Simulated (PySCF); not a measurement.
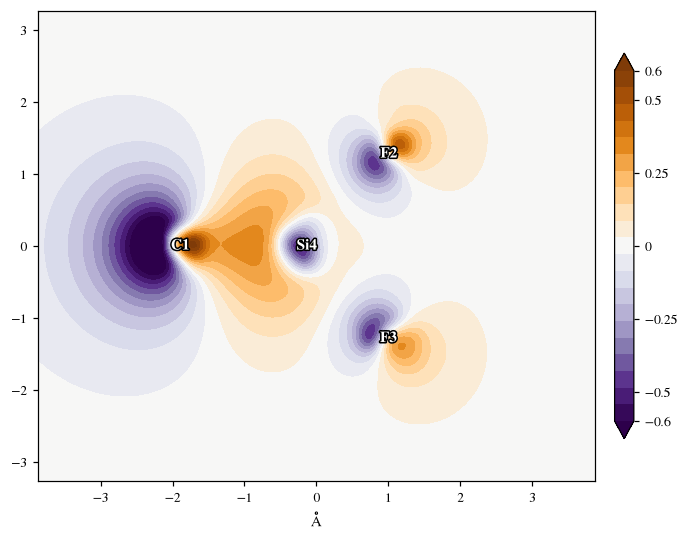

The picture shows: CF$_{2}$Si (SMILES [C]#[Si-](F)F) (charge −1, doublet). The HOMO−1 (β) on the molecular plane (values in Å⁻³ᐟ²; the overall sign is arbitrary).

Geometry: BLYP-D3(BJ)/def2-SVPD.

Level of theory: Gaussian-basis quantum chemistry of an isolated molecule with PySCF, energy and nuclear gradient, functional PBE0 in PySCF.

### What is the character of this orbital?

By Hirshfeld shares it lies mainly on C1 (about 70 %) and Si4 (about 25 %); it is symmetric in the molecular plane (an in-plane orbital: σ, lone-pair or in-plane π type). Its energy is −1.75 eV.

The PySCF run behind this (4 atoms in its input) took 3.2 min of wall time on 2 threads of AMD EPYC (Zen 3). The host was shared, so the time is rough.
